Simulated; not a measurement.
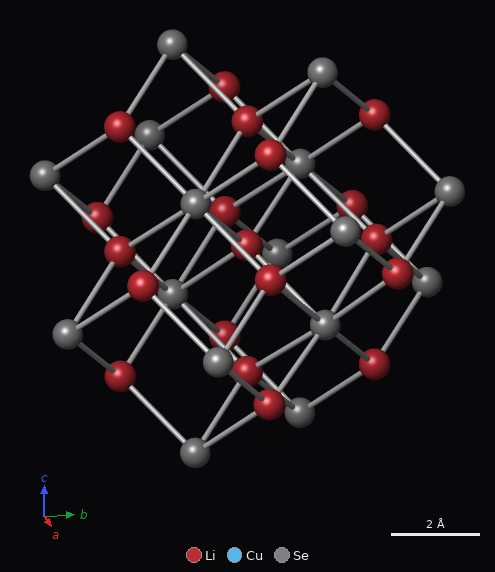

This is the input geometry for a relaxation of a defect cell of composition Li₆₃CuSe₃₂ (cell charge +1). A ball-and-stick model of the atoms within 5.0 Å of the atom that moves most (axes of the cell of the calculation), seen slightly off an axis.

Method: DFT, HSE06, PAW, plane waves.

Settings: plane-wave cutoff 420 eV; k-point mesh 1 × 1 × 1; mesh shifted by (0.25, 0.25, 0.25); collinear spin; atoms relaxed in a fixed cell; force threshold 0.03 eV/Å; at most 80 steps.

```
CELL_PARAMETERS angstrom
11.89460 0.00000 0.00000
0.00000 11.89460 0.00000
0.00000 0.00000 11.89460
ATOMIC_POSITIONS crystal
Li 0.37558 0.12469 0.12460
Li 0.37527 0.12485 0.62472
Li 0.37505 0.62442 0.12521
Li 0.87546 0.12504 0.12489
Li 0.87524 0.12518 0.62525
Li 0.87533 0.62504 0.12496
Li 0.87503 0.62500 0.62467
Li 0.12521 0.37478 0.12469
Li 0.12427 0.37440 0.62225
Li 0.12557 0.87466 0.12485
Li 0.12493 0.87555 0.62747
Li 0.62499 0.37504 0.12533
Li 0.62523 0.37494 0.62749
Li 0.62561 0.87545 0.12479
Li 0.62576 0.87582 0.62334
Li 0.12498 0.12526 0.37530
Li 0.12509 0.12485 0.87526
Li 0.12484 0.62287 0.37477
Li 0.12549 0.62800 0.87509
Li 0.62543 0.12504 0.37480
Li 0.62529 0.12509 0.87521
Li 0.62530 0.62766 0.37449
Li 0.62562 0.62326 0.87554
Li 0.12479 0.12462 0.12526
Li 0.12580 0.12540 0.62523
Li 0.12590 0.62490 0.12521
Li 0.12350 0.62501 0.62472
Li 0.62511 0.12470 0.12518
Li 0.62496 0.12518 0.62533
Li 0.62491 0.62485 0.12512
Li 0.62511 0.62556 0.62500
Li 0.37356 0.37536 0.37456
Li 0.37795 0.37516 0.87498
Li 0.37762 0.87544 0.37489
Li 0.37335 0.87543 0.87550
Li 0.87553 0.37506 0.37527
Li 0.87499 0.37529 0.87499
Li 0.87532 0.87476 0.37488
Li 0.87518 0.87553 0.87481
Li 0.37552 0.37538 0.12519
Li 0.37472 0.37327 0.62462
Li 0.37577 0.87496 0.12491
Li 0.37554 0.87509 0.62513
Li 0.87544 0.37478 0.12494
Li 0.87494 0.37546 0.62517
Li 0.87582 0.87503 0.12497
Li 0.87523 0.87478 0.62477
Li 0.37560 0.12525 0.37542
Li 0.37531 0.12527 0.87469
Li 0.37486 0.62495 0.37421
Li 0.37550 0.62510 0.87529
Li 0.87546 0.12518 0.37495
Li 0.87520 0.12524 0.87531
Li 0.87560 0.62517 0.37575
Li 0.87527 0.62554 0.87472
Li 0.12487 0.37490 0.37438
Li 0.12396 0.37374 0.87557
Li 0.12353 0.87555 0.37382
Li 0.12523 0.87549 0.87548
Li 0.62548 0.37428 0.37418
Li 0.62568 0.37489 0.87575
Li 0.62553 0.87582 0.37449
Li 0.62572 0.87576 0.87518
Cu 0.37508 0.62521 0.62544
Se 0.00055 0.99992 0.99995
Se 0.00119 0.99928 0.50037
Se 0.00121 0.50062 0.99897
Se 0.00031 0.50016 0.50017
Se 0.49986 0.99963 0.99929
Se 0.50001 0.99985 0.50000
Se 0.50012 0.50035 0.99979
Se 0.49579 0.50411 0.50424
Se 0.25060 0.25093 0.99892
Se 0.25027 0.25012 0.49982
Se 0.25081 0.74971 0.99979
Se 0.25413 0.74560 0.50428
Se 0.75024 0.25013 0.00012
Se 0.74948 0.25086 0.50034
Se 0.74977 0.74984 0.99968
Se 0.74972 0.74976 0.50012
Se 0.25067 0.99943 0.25114
Se 0.25053 0.99973 0.74973
Se 0.25027 0.50003 0.25020
Se 0.25436 0.50435 0.74500
Se 0.75065 0.00008 0.25010
Se 0.75008 0.99975 0.75004
Se 0.74960 0.50047 0.25114
Se 0.74973 0.50073 0.74987
Se 0.00021 0.25007 0.25010
Se 0.00091 0.25075 0.74981
Se 0.00104 0.74945 0.25057
Se 0.00056 0.75001 0.74980
Se 0.49982 0.25051 0.25073
Se 0.49996 0.25041 0.74985
Se 0.49987 0.74977 0.25030
Se 0.49654 0.74657 0.74644
```

What does the optimiser find from here?

Answer. After 3 geometry steps the energy has fallen by 52.0 meV per cell of the calculation. The largest force component goes from 0.22 to 0.026 eV/Å. The largest move is that of Li57, 0.076 Å along [−1 −1 1]. By element the largest moves are Li 0.076 Å, Se 0.070 Å, Cu 0.027 Å. The cell doesn't change. Near-neighbour distances that change, for instance: Li57–Se84 2.689 → 2.831 Å, Li33–Se84 2.629 → 2.687 Å, Li19–Se84 2.628 → 2.674 Å, Li51–Se84 2.558 → 2.594 Å.

The end point in the same view:

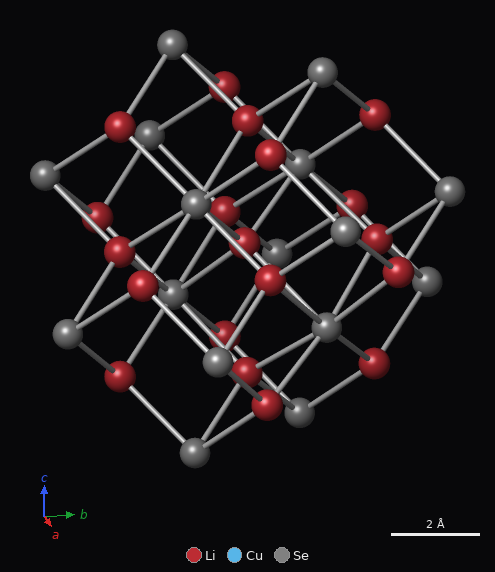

Limits of the set-up: the cell is charged, on a uniform background, and energies carry no finite-size correction.

Run time: the HSE06 relaxation behind this (96 atoms in its input) took 3.3 min (wall time) on one NVIDIA GB200 GPU, with 8 threads of Arm Neoverse V2. The command was `dft run in.yaml --threads 8 --pin off --max-ram 118750MiB --runs-dir r --events-out ev --progress --plain --backend cuda --devices 0, --max-vram 170GiB`. The host was shared, and the program was a development build.
